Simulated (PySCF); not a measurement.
# Run report: C6H7O3, EPR calculation

The run: EPR calculation of C6H7O3, multiplicity 2. Method and program: UKS B3LYP, pcH-1 on C H O, non-relativistic, mean-field spin-orbit, GIAO (PySCF 2.14.0).

It belongs to a series of runs on one base structure; here: H added to acyl C.

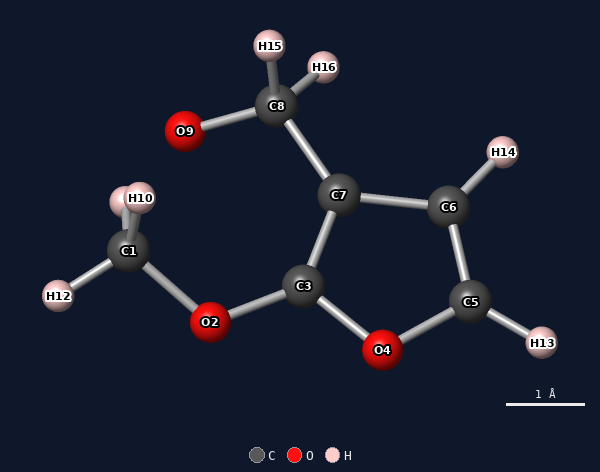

Figure 1. The structure as given in the input (ball-and-stick view, seen at a tilt; atoms are numbered from 1 in the order of the input).

Key numbers:

- outcome: converged
- total energy: −458.423181 hartree
- ⟨S²⟩: 0.755
- isotropic g: 2.0125
- hardware: 1 CPU thread, shared host
- wall time: 2 min
- peak memory: 0.97 GiB

Input:
```
{"job": {"kind": "epr", "basis": "pcH-1"}, "charge": 0, "multiplicity": 2}
C      2.013760    -0.694089    -0.866418
O      1.218018     0.353465    -1.361398
C      0.135041     0.689084    -0.663149
O     -0.367328     1.901372    -0.954012
C     -1.443381     2.084536    -0.154003
C     -1.629922     1.008983     0.650815
C     -0.600481     0.078186     0.339582
C     -0.416923    -1.296266     0.915437
O      0.034117    -2.213609     0.056623
H      2.511138    -0.407751     0.064357
H      1.369604    -1.591848    -0.636716
H      2.738335    -0.924462    -1.642916
H     -1.976742     3.006567    -0.266859
H     -2.402665     0.875845     1.379856
H      0.213641    -1.229020     1.834195
H     -1.403813    -1.632048     1.293195
```

The first line tells a small driver script what to run in PySCF; the rest is the geometry in Å.

Command:
```bash
OMP_NUM_THREADS=1 python <driver script> task.json out
```

Output:
```
UKS, coarse grid
  cycle   1  E = -458.07921830  |g| = 8.63e-01
  cycle   2  E = -452.23802564  |g| = 2.65e+00
  cycle   3  E = -458.16924045  |g| = 6.59e-01
  cycle   4  E = -458.38968957  |g| = 2.77e-01
  cycle   5  E = -458.40314136  |g| = 2.00e-01
  cycle   6  E = -458.41036617  |g| = 1.59e-01
  cycle   7  E = -458.41591481  |g| = 1.22e-01
  cycle   8  E = -458.42275066  |g| = 3.07e-02
  cycle   9  E = -458.42315630  |g| = 1.26e-02
  cycle  10  E = -458.42321409  |g| = 9.02e-03
  cycle  11  E = -458.42325423  |g| = 2.58e-03
  cycle  12  E = -458.42325804  |g| = 1.36e-03
  cycle  13  E = -458.42325881  |g| = 5.04e-04
UKS, final grid
  cycle   1  E = -458.42317910  |g| = 7.75e-04
  cycle   2  E = -458.42317864  |g| = 1.66e-03
  cycle   3  E = -458.42317986  |g| = 2.83e-04
  cycle   4  E = -458.42318001  |g| = 2.10e-04
  cycle   5  E = -458.42318065  |g| = 1.66e-04
  cycle   6  E = -458.42318084  |g| = 8.03e-05
  cycle   7  E = -458.42318087  |g| = 5.17e-05
  cycle   8  E = -458.42318088  |g| = 3.14e-05
  cycle   9  E = -458.42318089  |g| = 1.44e-05
E = -458.42318089 Eh   <S^2> = 0.7549 (exact 0.7500)
g shifts (ppm)      1          2          3
  rmc          -277       -277       -277
  gc             -9         60         57
  oz_so         219       4128      27060
  total         -66       3912      26840
hyperfine (MHz)  atom isotope    a_iso     a_fc   dipolar eigenvalues
    0   13C      48.08      48.08    -10.16     -9.50     19.66
    1   17O      -7.25      -7.25    -22.68     11.27     11.41
    2   13C       1.87       1.87     -3.37     -3.11      6.48
    3   17O       1.55       1.55     -0.94     -0.58      1.52
    4   13C       5.38       5.38     -5.09     -4.13      9.22
    5   13C      -5.40      -5.40     -3.21      1.27      1.95
    6   13C      20.86      20.86     -6.47     -6.24     12.71
    7   13C     -37.00     -37.00     -5.21      1.93      3.28
    8   17O     -44.02     -44.02   -208.65    104.27    104.37
    9    1H      11.93      11.93     -4.71     -0.13      4.84
   10    1H       9.85       9.85    -25.30    -19.69     44.99
   11    1H       4.65       4.65     -4.76     -1.78      6.54
   12    1H      -4.13      -4.13     -2.69     -0.59      3.28
   13    1H       1.21       1.21     -1.73     -0.77      2.51
   14    1H      94.08      94.08     -5.64     -4.38     10.01
   15    1H     248.54     248.54     -7.38     -2.28      9.66
```

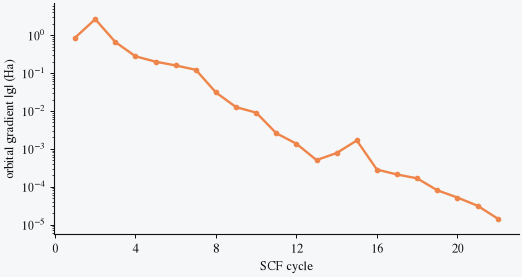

Figure 2. Convergence of the self-consistent field: orbital gradient |g| against the SCF cycle. All cycles printed in the log are drawn one after another.

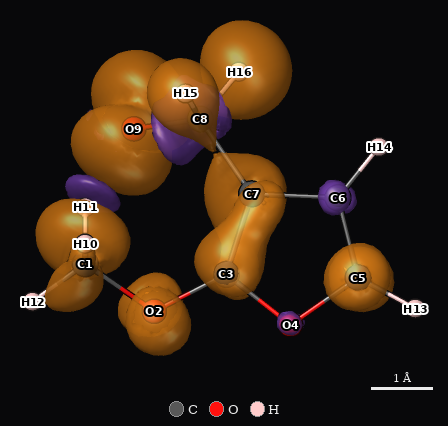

Figure 3. Isosurfaces of the spin density (α minus β) at +0.01 (orange) and −0.01 e/Å³ (purple), seen face on. The unpaired spin (1 electron) lies mostly on O9 (about 0.6) and H16 (about 0.1), in electrons by Hirshfeld's partition.

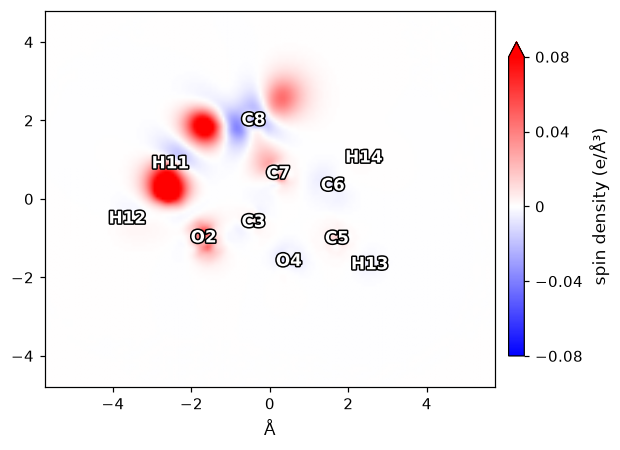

Figure 4. Spin density on the plane of atoms C3, C7 and C6. The unpaired spin (1 electron) lies mostly on O9 (about 0.6) and H16 (about 0.1), in electrons by Hirshfeld's partition.

Hardware: one thread of Arm Neoverse V2. The machine was shared with other jobs.
